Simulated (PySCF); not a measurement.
**C₇H₁₇NSi: density, localisation and related maps**

```xyz
26

C     3.5301    1.1317    0.0622
C     2.9343   -0.2356   -0.2527
N     1.5009   -0.1579   -0.3815
Si    0.4345   -1.4197    0.0594
C    -1.3372   -0.7806   -0.2225
C    -2.3436   -1.8817    0.0984
C    -1.6337    0.4401    0.6165
C    -2.7266    1.3875    0.2162
C    -1.2916    1.8139    0.1290
H     4.6062    1.0556    0.1952
H     3.3281    1.8283   -0.7492
H     3.0867    1.5257    0.9729
H     3.1529   -0.9343    0.5563
H     3.3955   -0.6351   -1.1680
H     1.2233    0.5155   -1.0787
H     0.6745   -1.7109    1.4784
H     0.6057   -2.6743   -0.7003
H    -1.4687   -0.5084   -1.2751
H    -2.2554   -2.1835    1.1398
H    -3.3632   -1.5361   -0.0692
H    -2.1699   -2.7569   -0.5230
H    -1.5191    0.2664    1.6805
H    -3.3494    1.8227    0.9835
H    -3.2522    1.1955   -0.7078
H    -0.9257    2.5418    0.8373
H    -0.8574    1.9127   -0.8546
```

Geometry: GFN2-xTB.

Level of theory: PBE0/pcSseg-1, SCF density, gas phase, non-relativistic in PySCF 2.14.0.

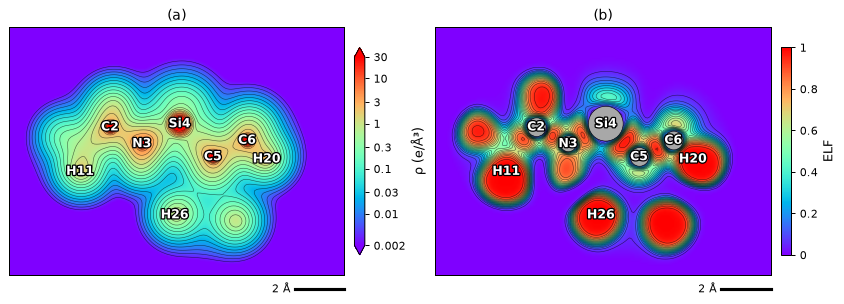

Figure 1. (a) total electron density; (b) electron localisation function on the plane of atoms C5, C6 and H20. Grey discs cover the atomic cores in the ELF map.

Read the bonding off the picture.

Answer. Atoms in the plane: C, N, Si and H.
C–N (1.44 Å): ρ is about 1.9 e/Å³ halfway; the ELF peaks at about 0.90 between the atoms (a covalent bond).
C–C (1.53 Å): ρ at the midpoint is about 1.6 e/Å³; the ELF peaks at about 0.95 between the atoms (localised, covalent bonding).
Si–N (1.71 Å): ρ at the midpoint is about 1.1 e/Å³; the ELF peaks at about 0.90 between the atoms; a shared but strongly polarised pair.
C–Si (1.90 Å): the density is about 0.94 e/Å³ at the midpoint; the ELF peaks at about 0.95 between the atoms (a shared electron pair).
C–H (1.09 Å): ρ is about 2 e/Å³ halfway; the ELF climbs to about 1 towards the hydrogen, as it does in any bond to H: a covalent bond by its length.

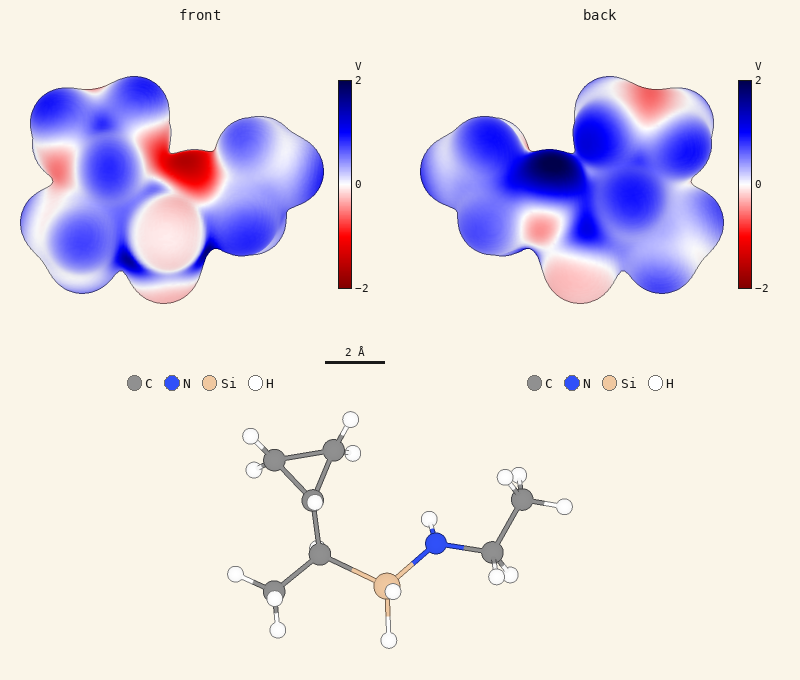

Figure 2. The molecular electrostatic potential painted on the density surface at 0.004 e/bohr³, seen from the front and from behind; the colour scale runs from red (negative) to blue (positive). The bare structure is drawn below in the same view.

Describe the electrostatic potential map.

Answer. The most negative region (about −1.5 V, or −35 kcal/mol for a unit charge) lies over N3, the most positive (about +1.9 V, or +44 kcal/mol for a unit charge) over H15. N3 is a likely acceptor of a hydrogen bond.

What dipole moment does the calculation give?

Answer. Its dipole moment is 0.93 D.

Run time: the PBE0/pcSseg-1 NMR shielding run behind this (26 atoms in its input) took 51 s of wall time on one thread of Intel Xeon 6975P-C, with a peak memory of 1.1 GiB. The host was shared, so the time is rough.
